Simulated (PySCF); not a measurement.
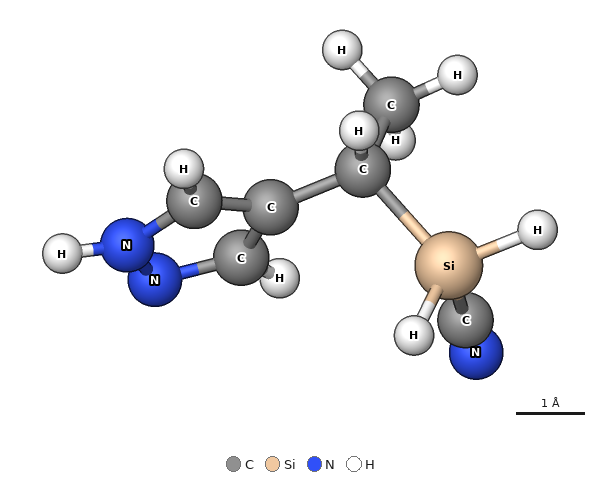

The input geometry (ball-and-stick view, seen at a tilt).

## NMR shielding calculation, with input and output: C6H9N3Si

System: C6H9N3Si, SMILES C[C@H]([SiH2]C#N)c1cn[nH]c1.
Method: GIAO PBE0/pcSseg-1 NMR shielding, non-relativistic, IEF-PCM dichloromethane (PySCF 2.14.0).

The geometry comes from this level: GFN2-xTB. Figures and captions count atoms from 1; the log counts them from 0 in places.

## Input
```
{"job": {"kind": "nmr", "xc": "PBE0", "basis": "pcSseg-1", "solvent": "dichloromethane", "pop": false}, "charge": 0, "multiplicity": 1}
C     -0.569274    -1.878276    -0.318694
C     -0.568807    -0.611283     0.542186
Si    -2.048329     0.530811     0.124866
C     -2.006585     0.829409    -1.718487
N     -1.983983     0.995644    -2.851674
C      0.718155     0.129580     0.394167
C      1.290736     0.646334    -0.785936
N      2.440257     1.239519    -0.539550
N      2.631921     1.126780     0.770294
C      1.622682     0.465677     1.377735
H     -1.490628    -2.440554    -0.178215
H      0.268592    -2.519998    -0.048679
H     -0.478488    -1.627518    -1.373168
H     -0.655658    -0.912089     1.592984
H     -1.920555     1.833881     0.778628
H     -3.322560    -0.138230     0.401127
H      0.905309     0.605737    -1.784984
H      3.462154     1.511432     1.191500
H      1.615085     0.283819     2.433801
```

The first line tells a small driver script what to run in PySCF; the rest is the geometry in Å.

Machine: 1 CPU thread, shared host.

Command:
```bash
OMP_NUM_THREADS=1 python <driver script> task.json out
```

## Output
```
coarse grid: 16912 points
cycle   1  E = -687.0294306337  dE =  1.562e+00  |g| = 4.962e-01  |ddm| = 4.212e+00
cycle   2  E = -686.9560610229  dE =  7.337e-02  |g| = 7.684e-01  |ddm| = 1.115e+00
cycle   3  E = -687.0879311137  dE = -1.319e-01  |g| = 1.536e-01  |ddm| = 5.794e-01
cycle   4  E = -687.0923107951  dE = -4.380e-03  |g| = 6.068e-02  |ddm| = 1.256e-01
cycle   5  E = -687.0930120040  dE = -7.012e-04  |g| = 2.264e-02  |ddm| = 5.353e-02
cycle   6  E = -687.0931234889  dE = -1.115e-04  |g| = 4.441e-03  |ddm| = 2.010e-02
cycle   7  E = -687.0931274634  dE = -3.975e-06  |g| = 1.522e-03  |ddm| = 4.458e-03
final grid: 160504 points
cycle   8  E = -687.1475867917  dE = -4.056e-05  |g| = 8.453e-03  |ddm| = 4.218e-02
cycle   9  E = -687.1475787896  dE =  8.002e-06  |g| = 1.051e-02  |ddm| = 1.733e-02
cycle  10  E = -687.1476034622  dE = -2.467e-05  |g| = 1.799e-03  |ddm| = 9.259e-03
cycle  11  E = -687.1476041793  dE = -7.171e-07  |g| = 4.453e-04  |ddm| = 1.744e-03
cycle  12  E = -687.1476042142  dE = -3.489e-08  |g| = 2.047e-04  |ddm| = 4.530e-04
cycle  13  E = -687.1476042226  dE = -8.338e-09  |g| = 5.696e-05  |ddm| = 1.526e-04
cycle  14  E = -687.1476042232  dE = -6.214e-10  |g| = 2.415e-05  |ddm| = 6.354e-05
```

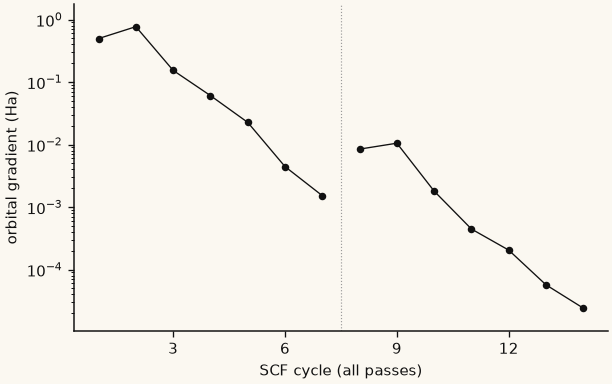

Convergence of the self-consistent field: orbital gradient against the SCF cycle. The dotted line marks the change from a coarse to the final integration grid. The first 7 cycles use a coarse grid, the final grid takes over at cycle 8, and the field converges after 14 cycles in all.

```
converged SCF energy = -687.1476042232

GIAO shielding tensors (ppm)
atom      isotropic    diamagn.    paramagn.     s11        s22        s33       span
  0 C      165.483     247.377     -81.894    151.289    159.823    185.336     34.047
  1 C      168.365     247.028     -78.663    158.089    170.861    176.146     18.057
  2 Si     405.929     879.077    -473.149    368.023    387.978    461.785     93.763
  3 C       57.049     262.444    -205.396    -60.580    -54.303    286.029    346.609
  4 N      -80.343     339.494    -419.837   -273.912   -270.762    303.647    577.559
  5 C       57.563     259.399    -201.836     -4.168     28.308    148.549    152.717
  6 C       45.652     250.491    -204.839    -45.030     44.152    137.835    182.865
  7 N      -66.877     329.872    -396.749   -302.655    -83.522    185.546    488.201
  8 N       44.560     330.809    -286.249    -67.303     66.037    134.946    202.248
  9 C       56.007     248.546    -192.539    -16.397     48.611    135.807    152.204
 10 H       30.134      29.411       0.723     25.806     27.003     37.592     11.785
 11 H       30.103      29.973       0.130     25.789     28.108     36.411     10.622
 12 H       29.872      31.817      -1.945     25.855     29.264     34.497      8.642
 13 H       28.873      31.606      -2.734     23.654     27.890     35.074     11.419
 14 H       27.390      28.081      -0.691     24.022     25.636     32.510      8.488
 15 H       26.993      27.482      -0.489     23.324     24.841     32.815      9.491
 16 H       23.592      34.146     -10.554     20.395     22.665     27.716      7.321
 17 H       21.676      31.205      -9.529     15.925     22.238     26.865     10.940
 18 H       24.041      31.946      -7.905     21.400     24.278     26.444      5.045
```

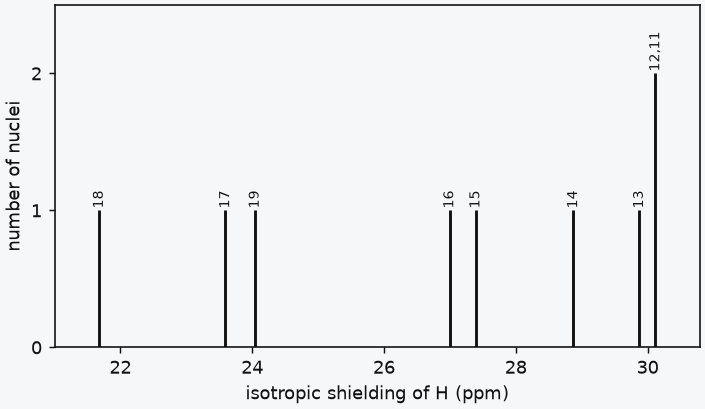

Isotropic shieldings of the hydrogen nuclei in this fixed geometry, labelled by atom number; shielding grows to the right, so chemical shift grows to the left. The least shielded is H18 (21.7 ppm), the most shielded H11 (30.1 ppm).

## Summary

```csv
quantity,value
outcome,converged
total energy,−687.147604 hartree
HOMO,−6.94 eV
LUMO,−0.48 eV
dipole moment,7.69 D
"isotropic shielding, C",45.7 to 168.4 ppm
"isotropic shielding, Si",405.9 ppm
"isotropic shielding, N",−80.3 to 44.6 ppm
"isotropic shielding, H",21.7 to 30.1 ppm
wall time,40 s
peak memory,1.1 GiB
```

Hardware used: one thread of Arm Neoverse V1. The machine was shared with other jobs.
